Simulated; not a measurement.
# The perfect Ni wire along [100], 9 atoms a period

What gap, if any, does the Ni wire along [100], 9 atoms a period have, and how many channels would it open?

Main program and level: unnamed code; DFT PBE, plane waves, PAW; relaxation of a wire's period; PAW set soft_1, in the first sound run; inputs show where later runs differ.

### 1. Set-up

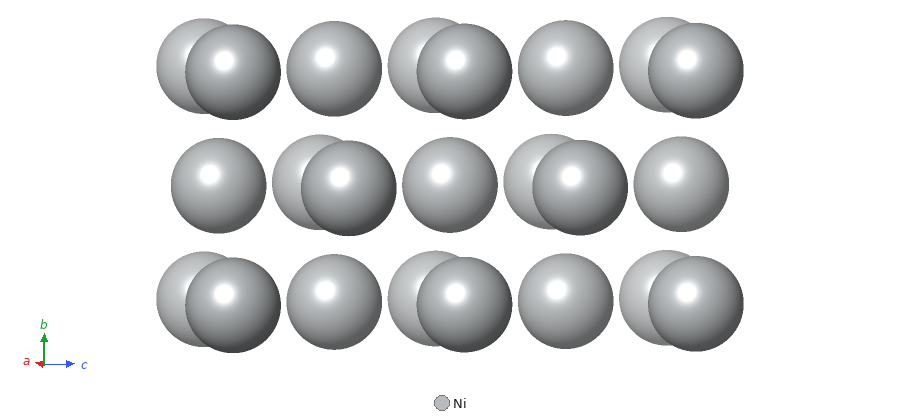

Start, viewed from the side, with the c axis across the page; nickel light grey. 1×1×2 cells are drawn. Some periodic images of atoms are drawn too.

The cell holds 9 atoms: 9 Ni. Cell: a = 10.320 Å, b = 10.320 Å, c = 3.520 Å, α = 90.0°, β = 90.0°, γ = 90.0°. Vacuum lies along a and b. The structure's axis is c.

### 2. Relaxing the period

Band widths follow the bond lengths, so the wire is relaxed first. The atoms and the third cell vector are free; the box across stays fixed as vacuum. Moments are seeded so that a magnetic state can form if it lies lower. A Fermi-Dirac smearing is set since the result may be a metal. The pressure printed is a third of the stress's trace over the whole box, vacuum included; only the stress along the axis is relaxed.

input.yaml

```yaml
crystal:
  lattice:
    - [10.32, 0.0, 0.0]
    - [0.0, 10.32, 0.0]
    - [0.0, 0.0, 3.52]
  atoms:
    - { symbol: Ni, position: [0.329457364, 0.329457364, 0.0], spin: 0.8 }
    - { symbol: Ni, position: [0.329457364, 0.670542636, 0.0], spin: 0.8 }
    - { symbol: Ni, position: [0.5, 0.5, 0.0], spin: 0.8 }
    - { symbol: Ni, position: [0.670542636, 0.329457364, 0.0], spin: 0.8 }
    - { symbol: Ni, position: [0.670542636, 0.670542636, 0.0], spin: 0.8 }
    - { symbol: Ni, position: [0.329457364, 0.5, 0.5], spin: 0.8 }
    - { symbol: Ni, position: [0.5, 0.329457364, 0.5], spin: 0.8 }
    - { symbol: Ni, position: [0.5, 0.670542636, 0.5], spin: 0.8 }
    - { symbol: Ni, position: [0.670542636, 0.5, 0.5], spin: 0.8 }
magnetization:
  spin_polarized: true
kpoints:
  mp_grid: { grid: [1, 1, 23] }
scf:
  occupations: { method: fermi_dirac, width: 0.05 }
hamiltonian:
  xc: pbe
  pseudopotentials: { kind: paw, paw: { folder: soft_1 } }
relax:
  cell: { fix: [a, b, alpha, beta, gamma] }
  max_steps: 45
  f_tol: 0.03
```

Run with:

```bash
$ dft run input.yaml --threads 4 --pin off --max-ram 16384MiB --backend cpu --events-out ev --progress --plain --runs-dir out
```

Numbers of over 12 decimals in the logs are rounded to 6 here.

The log of the run:

```text
Engine: dft, aarch64-unknown-linux-gnu
Pseudopotentials: kind: paw
Pseudopotential: Ni, paw, valence charge 18, recommended cutoff 420 eV (normal), soft_1/Ni.paw
Functional definition: PBE
  parameter kappa = 0.804
  parameter beta = 0.066725
  exchange = pbe_x(kappa = kappa, mu = beta*pi^2/3)
  correlation = pbe_c(beta = beta)
Crystal: 9 atoms, lattice volume = 374.888 Å³
Basis set: ecut = 420 eV, 7255 PW (Γ), exchange–correlation on 144×144×48 points (8 copies of the dense FFT grid, shifted against one another)
Bands: 102, of which v1, the nominal top of the filled ones, is band 81 counted from 1 (80 counted from 0)
Symmetry: 16 space group operations
Space group: P4/mmm (ITA 123), of the structure as read, at distance tolerance 7.2e-5 Å
Magnetic group: BNS 123.339 (UNI 999), of the structure as read, at distance tolerance 7.2e-5 Å
k-points: 12 of 23
Non-local potential: Ni, projectors of the file, l = 0: 3, l = 1: 2, l = 2: 3, l = 3: 1
PAW form: soft (Blöchl's): semilocal exchange-correlation on the pseudo side does not see the compensation charge
PAW one-centre angular grid: Ni, 590 points (default); XC on 64 Gauss nodes
Initial density: superposition of atomic densities (neutral atoms: chi_scale 0, normalization atom)
Starting moments: Σ|m| = 7.2 μB on 9 of 9 sites
Initial wavefunctions: pseudopotential atomic-orbital guess
Functional: x = pbe(κ = 0.804, μ = 0.219515), c = pbe(β = 0.066725)
SCF iter   1: F=—  HF=-52537.791955 eV  |F-HF|=—  |Δ(HF+E_count)|=         —  Δρ=2.89e-2 (↑2.89e-2 ↓1.59e-2)  dr2=1.85e1  dr2_m=6.00e-1  M=7.663 μB ∫|m|=7.938 μB  β_m=0.30  ethr=3.10e-3  ⟨swp⟩=7.9  Hψ=10803  notcnv=0  defer=53
Mixer restart at iter 1: flushing history
preconditioner: auto → LDOS  [metal: Δε(μ)=0.004 eV  Ē_g=5.639 eV  σ=0.050 eV  W_gap=0.02  n_scr=86 (ndim 8)  ℏωp=18.2 eV  f_vac=0.570  D(μ)=29.02/eV (n_scr^D=332)]
spin=Collinear: LDOS preconditioning applied to the charge; magnetization (m = ρ↑ − ρ↓) channel mixes plain (no charge-response kernel on spin).
SCF iter   2: F=—  HF=-52540.043351 eV  |F-HF|=—  |Δ(HF+E_count)|=    2.25e0  Δρ=2.05e-2 (↑2.05e-2 ↓9.29e-3)  dr2=4.63e0  dr2_m=4.05e-1  M=7.878 μB ∫|m|=8.180 μB  β_m=0.42  ethr=3.10e-3  ⟨swp⟩=2.6  Hψ=4181  notcnv=0  defer=214
SCF iter   3: F=—  HF=-52545.012022 eV  |F-HF|=—  |Δ(HF+E_count)|=    4.97e0  Δρ=8.41e-3 (↑5.21e-3 ↓8.41e-3)  dr2=2.42e-1  dr2_m=1.15e-1  M=7.975 μB ∫|m|=8.427 μB  β_m=0.48  ethr=2.86e-3  ⟨swp⟩=3.0  Hψ=3824  notcnv=0  defer=218
SCF iter   4: F=—  HF=-52546.155780 eV  |F-HF|=—  |Δ(HF+E_count)|=         —  Δρ=4.74e-3 (↑4.74e-3 ↓3.61e-3)  dr2=1.88e-1  dr2_m=1.19e-2  M=7.730 μB ∫|m|=8.299 μB  β_m=0.48  ethr=1.49e-4  ⟨swp⟩=2.9  Hψ=4184  notcnv=0  defer=226
SCF iter   5: F=—  HF=-52546.656331 eV  |F-HF|=—  |Δ(HF+E_count)|=   5.01e-1  Δρ=2.84e-3 (↑1.48e-3 ↓2.84e-3)  dr2=3.11e-2  dr2_m=1.21e-2  M=7.508 μB ∫|m|=8.169 μB  β_m=0.68  ethr=1.16e-4  ⟨swp⟩=2.1  Hψ=3798  notcnv=0  defer=226
SCF iter   6: F=—  HF=-52546.769992 eV  |F-HF|=—  |Δ(HF+E_count)|=   1.14e-1  Δρ=3.19e-3 (↑1.04e-3 ↓3.19e-3)  dr2=2.26e-2  dr2_m=1.29e-2  M=7.308 μB ∫|m|=8.033 μB  β_m=0.84  ethr=1.92e-5  ⟨swp⟩=2.2  Hψ=4037  notcnv=0  defer=229
SCF iter   7: F=—  HF=-52546.794088 eV  |F-HF|=—  |Δ(HF+E_count)|=   2.41e-2  Δρ=2.06e-3 (↑1.85e-3 ↓2.06e-3)  dr2=3.16e-2  dr2_m=1.22e-4  M=7.256 μB ∫|m|=8.017 μB  β_m=0.73  ethr=1.39e-5  ⟨swp⟩=2.2  Hψ=4651  notcnv=0  defer=229
SCF iter   8: F=—  HF=-52546.788125 eV  |F-HF|=—  |Δ(HF+E_count)|=   5.96e-3  Δρ=3.26e-4 (↑1.45e-4 ↓3.26e-4)  dr2=1.38e-4  dr2_m=1.51e-4  M=7.221 μB ∫|m|=7.982 μB  β_m=0.87  ethr=1.39e-5  ⟨swp⟩=2.0  Hψ=3769  notcnv=0  defer=229
SCF iter   9: F=—  HF=-52546.788246 eV  |F-HF|=—  |Δ(HF+E_count)|=   1.21e-4  Δρ=1.97e-4 (↑4.17e-5 ↓1.97e-4)  dr2=7.36e-5  dr2_m=4.36e-5  M=7.219 μB ∫|m|=7.982 μB  β_m=0.87  ethr=8.52e-8  ⟨swp⟩=2.8  Hψ=5133  notcnv=0  defer=223
SCF iter  10: F=—  HF=-52546.788257 eV  |F-HF|=—  |Δ(HF+E_count)|=   1.14e-5  Δρ=8.35e-5 (↑4.08e-5 ↓8.35e-5)  dr2=1.85e-5  dr2_m=8.82e-6  M=7.219 μB ∫|m|=7.982 μB  β_m=0.94  ethr=4.54e-8  ⟨swp⟩=2.0  Hψ=4208  notcnv=0  defer=223
SCF iter  11: F=—  HF=-52546.788264 eV  |F-HF|=—  |Δ(HF+E_count)|=   6.56e-6  Δρ=6.90e-5 (↑1.71e-5 ↓6.90e-5)  dr2=1.26e-5  dr2_m=3.76e-6  M=7.220 μB ∫|m|=7.983 μB  β_m=0.97  ethr=1.14e-8  ⟨swp⟩=2.0  Hψ=4426  notcnv=0  defer=223
SCF iter  12: F=—  HF=-52546.788264 eV  |F-HF|=—  |Δ(HF+E_count)|=   3.94e-7  Δρ=1.65e-5 (↑7.15e-6 ↓1.65e-5)  dr2=1.65e-6  dr2_m=2.18e-7  M=7.219 μB ∫|m|=7.984 μB  β_m=0.87  ethr=7.79e-9  ⟨swp⟩=2.0  Hψ=4405  notcnv=0  defer=223
SCF iter  13: F=—  HF=-52546.788264 eV  |F-HF|=—  |Δ(HF+E_count)|=   2.84e-7  Δρ=4.52e-6 (↑4.52e-6 ↓4.51e-6)  dr2=1.97e-7  dr2_m=6.20e-9  M=7.219 μB ∫|m|=7.984 μB  β_m=0.80  ethr=1.02e-9  ⟨swp⟩=2.0  Hψ=3581  notcnv=0  defer=223
SCF iter  14: F=—  HF=-52546.788264 eV  |F-HF|=—  |Δ(HF+E_count)|=   3.11e-8  Δρ=2.54e-6 (↑7.35e-7 ↓2.54e-6)  dr2=2.00e-8  dr2_m=4.63e-9  M=7.219 μB ∫|m|=7.984 μB  β_m=0.83  ethr=1.22e-10  ⟨swp⟩=2.0  Hψ=4466  notcnv=0  defer=223
SCF iter  15: F=-52546.788264 eV  HF=-52546.788264 eV  |F-HF|=2.57e-8  |Δ(HF+E_count)|=  1.53e-10  Δρ=2.39e-6 (↑5.44e-7 ↓2.39e-6)  dr2=2.68e-8  dr2_m=3.26e-9  M=7.219 μB ∫|m|=7.984 μB  ethr=1.24e-11  ⟨swp⟩=2.8  Hψ=7331  notcnv=0
SCF 1 converged in 15 iterations: F = -52546.788264 eV  dr2 = 2.68e-8
  greatest PAW one-centre occupation: 1.001 electrons in one spin orbital (limit 2), on the Ni atom at site 3 (counted from 0), in its partial waves of l = 1
relax step   1: F+E_penalty+E_count = -52546.78826377 eV  Δ(F+E_penalty+E_count) = +0.000e0 eV  max|allowed force component| = 6.869e-1 eV/Å  Δτ_max = 0.0000 Å  P = -3.480 GPa  Ω = 374.888 Å³  fix = [a, b, alpha, beta, gamma]  reactions: a -2.454, b -2.454 GPa  (15 SCF iters, dr2 threshold 1.00e-7 eV, accepted)
Crystal: 9 atoms, lattice volume = 361.185 Å³
Basis set: ecut = 420 eV, 7095 PW (Γ), exchange–correlation on 144×144×48 points (8 copies of the dense FFT grid, shifted against one another)
Initial density: handed on by an earlier stage of this run
Starting moments: Σ|m| = 7.2 μB on 9 of 9 sites; this step starts from the density that it was given
Initial wavefunctions: those handed on with the density
iter 1 solved again at ethr=5.70e-5 eV; its pass at ethr=3.10e-3 eV (dr2=9.23e-2 eV) is discarded
SCF iter   1: F=—  HF=-52547.308475 eV  |F-HF|=—  |Δ(HF+E_count)|=         —  Δρ=3.41e-3 (↑2.48e-3 ↓3.41e-3)  dr2=9.26e-2  dr2_m=6.10e-3  M=7.326 μB ∫|m|=7.974 μB  β_m=0.30  ethr=5.70e-5  ⟨swp⟩=3.0  Hψ=13349  notcnv=0
[...]
Basis set: ecut = 420 eV, 4973 PW (Γ), exchange–correlation on 144×144×36 points (8 copies of the dense FFT grid, shifted against one another)
Initial wavefunctions: pseudopotential atomic-orbital guess (no wavefunctions were taken with the density)
iter 1 solved again at ethr=1.72e-6 eV; its pass at ethr=3.10e-3 eV (dr2=2.78e-3 eV) is discarded
SCF iter   1: F=—  HF=-52549.821096 eV  |F-HF|=—  |Δ(HF+E_count)|=         —  Δρ=9.75e-4 (↑5.50e-4 ↓9.75e-4)  dr2=3.85e-3  dr2_m=1.33e-4  M=6.779 μB ∫|m|=7.562 μB  β_m=0.65  ethr=1.72e-6  ⟨swp⟩=3.2  Hψ=16543  notcnv=0
preconditioner: auto → LDOS  [metal: Δε(μ)=0.016 eV  Ē_g=6.433 eV  σ=0.050 eV  W_gap=0.08  n_scr=20 (ndim 8)  ℏωp=21.9 eV  f_vac=0.522  D(μ)=8.78/eV (n_scr^D=48)]
spin=Collinear: LDOS preconditioning applied to the charge; magnetization (m = ρ↑ − ρ↓) channel mixes plain (no charge-response kernel on spin).
SCF iter   2: F=—  HF=-52549.820888 eV  |F-HF|=—  |Δ(HF+E_count)|=   2.08e-4  Δρ=1.20e-4 (↑1.19e-4 ↓1.20e-4)  dr2=7.53e-4  dr2_m=7.43e-7  M=6.772 μB ∫|m|=7.555 μB  β_m=0.54  ethr=1.72e-6  ⟨swp⟩=2.0  Hψ=2996  notcnv=0
SCF iter   3: F=—  HF=-52549.821310 eV  |F-HF|=—  |Δ(HF+E_count)|=   4.22e-4  Δρ=3.49e-4 (↑3.49e-4 ↓1.93e-4)  dr2=4.15e-4  dr2_m=2.10e-5  M=6.768 μB ∫|m|=7.549 μB  β_m=0.43  ethr=4.65e-7  ⟨swp⟩=2.0  Hψ=4515  notcnv=0
SCF iter   4: F=—  HF=-52549.821230 eV  |F-HF|=—  |Δ(HF+E_count)|=   7.99e-5  Δρ=1.15e-4 (↑9.87e-5 ↓1.15e-4)  dr2=6.14e-5  dr2_m=2.00e-5  M=6.766 μB ∫|m|=7.547 μB  β_m=0.71  ethr=2.56e-7  ⟨swp⟩=2.0  Hψ=3459  notcnv=0
SCF iter   5: F=—  HF=-52549.821353 eV  |F-HF|=—  |Δ(HF+E_count)|=   1.23e-4  Δρ=7.47e-5 (↑7.47e-5 ↓6.71e-5)  dr2=2.43e-5  dr2_m=1.93e-6  M=6.764 μB ∫|m|=7.543 μB  β_m=0.64  ethr=3.79e-8  ⟨swp⟩=2.3  Hψ=4682  notcnv=0
SCF iter   6: F=—  HF=-52549.821359 eV  |F-HF|=—  |Δ(HF+E_count)|=   5.90e-6  Δρ=3.47e-5 (↑3.47e-5 ↓1.23e-5)  dr2=2.37e-6  dr2_m=4.66e-7  M=6.763 μB ∫|m|=7.542 μB  β_m=0.69  ethr=1.50e-8  ⟨swp⟩=2.0  Hψ=4490  notcnv=0
SCF iter   7: F=—  HF=-52549.821360 eV  |F-HF|=—  |Δ(HF+E_count)|=   5.63e-7  Δρ=2.08e-5 (↑5.79e-6 ↓2.08e-5)  dr2=1.21e-6  dr2_m=1.89e-7  M=6.763 μB ∫|m|=7.541 μB  β_m=0.71  ethr=1.46e-9  ⟨swp⟩=3.2  Hψ=5252  notcnv=0
SCF iter   8: F=—  HF=-52549.821360 eV  |F-HF|=—  |Δ(HF+E_count)|=   4.44e-8  Δρ=8.71e-6 (↑3.74e-6 ↓8.71e-6)  dr2=1.86e-7  dr2_m=5.30e-8  M=6.763 μB ∫|m|=7.541 μB  β_m=0.83  ethr=7.46e-10  ⟨swp⟩=2.0  Hψ=3447  notcnv=0
SCF iter   9: F=—  HF=-52549.821360 eV  |F-HF|=—  |Δ(HF+E_count)|=   1.19e-8  Δρ=6.86e-7 (↑5.49e-7 ↓6.86e-7)  dr2=2.06e-9  dr2_m=1.19e-10  M=6.763 μB ∫|m|=7.541 μB  β_m=0.81  ethr=1.15e-10  ⟨swp⟩=2.6  Hψ=4476  notcnv=0
SCF iter  10: F=—  HF=-52549.821359 eV  |F-HF|=—  |Δ(HF+E_count)|=   4.20e-7  Δρ=5.11e-7 (↑5.11e-7 ↓2.83e-7)  dr2=1.12e-9  dr2_m=1.71e-10  M=6.763 μB ∫|m|=7.541 μB  β_m=0.63  ethr=1.27e-12  ⟨swp⟩=3.2  Hψ=5380  notcnv=0
SCF iter  11: F=—  HF=-52549.821359 eV  |F-HF|=—  |Δ(HF+E_count)|=  7.06e-10  Δρ=2.99e-7 (↑2.99e-7 ↓8.78e-8)  dr2=1.85e-10  dr2_m=5.61e-11  M=6.763 μB ∫|m|=7.541 μB  β_m=0.58  ethr=1.00e-12  ⟨swp⟩=1.7  Hψ=2632  notcnv=0
SCF iter  12: F=—  HF=-52549.821359 eV  |F-HF|=—  |Δ(HF+E_count)|=  4.37e-10  Δρ=7.42e-8 (↑7.42e-8 ↓6.21e-8)  dr2=2.52e-11  dr2_m=8.39e-12  M=6.763 μB ∫|m|=7.541 μB  β_m=0.76  ethr=1.00e-12  ⟨swp⟩=1.6  Hψ=2654  notcnv=0
SCF iter  13: F=-52549.821359 eV  HF=-52549.821359 eV  |F-HF|=7.28e-12  |Δ(HF+E_count)|=  3.64e-11  Δρ=1.20e-7 (↑3.62e-8 ↓1.20e-7)  dr2=4.43e-11  dr2_m=9.13e-12  M=6.763 μB ∫|m|=7.541 μB  ethr=1.00e-12  ⟨swp⟩=3.3  Hψ=8111  notcnv=0
SCF 11 converged in 13 iterations: F = -52549.821359 eV  dr2 = 4.43e-11
relax step  11: F+E_penalty+E_count = -52549.82135925 eV  Δ(F+E_penalty+E_count) = +2.237e-2 eV  max|allowed force component| = 1.122e-2 eV/Å  Δτ_max = 0.0000 Å  P = -0.112 GPa  Ω = 258.070 Å³  fix = [a, b, alpha, beta, gamma]  reactions: a -0.163, b -0.163 GPa  stress off target by 1.10e-2 GPa on what of the cell is left free  SCF on the basis re-selected at this cell (its energy is not comparable with the rows above)  (13 SCF iters)
basis re-selected at this cell: Δ(F+E_penalty+E_count) = +2.237e-2 eV, ΔP = +0.003 GPa vs the last step (what re-selecting the basis moved, of the pressure what is left beyond the Pulay correction that the steps carried, after the strain that the cell walked since its last selection, with what the two solves' SCF thresholds leave and, on support functions, any second-order correction that the steps lacked; it is no measure of the basis error at this ecutwfc). The dense FFT grid was sized anew with the basis: this SCF ran on 72×72×18 points, the steps before it on 72×72×24, so part of this shift can come from that change (see relax.cell in the input reference). [rest of the remark cut]
SCF converged after 13 iterations
Magnetization: 6.7627 μB (84.3814 up, 77.6186 down)
Absolute magnetization: 7.5507 μB (∫|ρ↑−ρ↓|, with the PAW one-centre terms)
Spin contamination: 0.0967 ħ² per cell (⟨S²⟩ above its minimum at these occupations)
Per-site moments (μB) at R_I (Å): [(0.763809, 0.979901), (0.763809, 0.979901), (0.833482, 0.999544), (0.763809, 0.979901), (0.763809, 0.979901), (0.772459, 0.979901), (0.772459, 0.979901), (0.772459, 0.979901), (0.772459, 0.979901)]
Free energy (F): -52549.821359 eV
Harris-Foulkes:  -52549.821359 eV  (|F-HF|=7.28e-12)
Internal energy: -52549.741946 eV  (E = F + TS)
E sigma→0 (E₀):  -52549.781653 eV
Entropy (-TS):   -0.079413 eV (-8.824 meV/atom)
Fermi energy:    4.025616 eV
--- Per-component energies (eV) ---
  E_band       = -4812.605340
  E_kinetic    = 3047.750204
  E_local      = -92422.407585  (includes V_loc(G=0)·N_el)
  E_nonlocal   = -1038.517951
  E_hartree    = 46161.196206
  E_xc         = -1003.706839
  E_vxc        = -1293.761389  (∫ρ·V_xc dr)
  E_paw        = -14930.829505  (= ΣΔE_a)
  E_vpaw       = -5428.068871  (= ΣTr[D̂ρ^β])
  E_aug_tail   = 0.008518  (compensation charges beyond the density's cutoff)
  E_ewald      = 7636.765006
  E_smearing   = -0.079413  (= −TS)
  E_closure    = -0.000000  (closes the sum)
  Σ components = -52549.821359   (vs F -52549.821359, Δ=0.00e0)
--- Forces (eV/Å), atoms counted from 1 ---
  atom   1  Ni    -0.00600324    -0.00600324    -0.00000000
  atom   2  Ni    -0.00600324     0.00600324    -0.00000000
  atom   3  Ni    -0.00000000     0.00000000     0.00000000
  atom   4  Ni     0.00600324    -0.00600324     0.00000000
  atom   5  Ni     0.00600324     0.00600324     0.00000000
  atom   6  Ni     0.01122302     0.00000000    -0.00000000
  atom   7  Ni    -0.00000000     0.01122302     0.00000000
  atom   8  Ni     0.00000000    -0.01122302     0.00000000
  atom   9  Ni    -0.01122302     0.00000000     0.00000000
  max |Σ_I F_I| component: 3.15e-27 eV/Å
--- Stress (GPa, compression-positive) ---
       -0.162617      -0.000000       0.000000
        0.000000      -0.162617      -0.000000
        0.000000      -0.000000      -0.010992
  P = ⅓ Tr σ = -0.1121 GPa (-1.121 kbar)
--- Relaxed structure (10 steps of the walk, 10 accepted, 1 SCFs on fresh bases) ---
  F+E_penalty+E_count = -52549.82135925 eV   max|allowed force component| = 1.122e-2 eV/Å   (the final SCF, on the basis selected at the relaxed cell)
  cell:  # Å, volume = 258.0700 Å³
    - [10.32, 0.0, 0.0]
    - [0.0, 10.32, 0.0]
    - [0.0, 0.0, 2.423137]
  atoms:
    - { symbol: Ni, position: [0.302107, 0.302107, 0.0] }
    - { symbol: Ni, position: [0.302107, 0.697893, 0.0] }
    - { symbol: Ni, position: [0.500000, 0.500000, 0.0] }
    - { symbol: Ni, position: [0.697893, 0.302107, 0.0] }
    - { symbol: Ni, position: [0.697893, 0.697893, 0.0] }
    - { symbol: Ni, position: [0.295701, 0.500000, 0.5] }
    - { symbol: Ni, position: [0.500000, 0.295701, 0.5] }
    - { symbol: Ni, position: [0.500000, 0.704299, 0.5] }
    - { symbol: Ni, position: [0.704299, 0.500000, 0.5] }
```

Elapsed: 4.9 min, on 4 threads of Arm Neoverse V1, shared host; peak memory 1.4 GiB.

(Part 1 of 2 ends here.)

[Logs are printed without paths, hosts, clocks, repeated set-up lines and the standing remarks that a program may print on its own settings, such as how far it seeks lower states.]

[Hosts, paths, dates, database ids (printed as entryN), source tags and the programs' standing remarks are cut or masked in the printed files.]
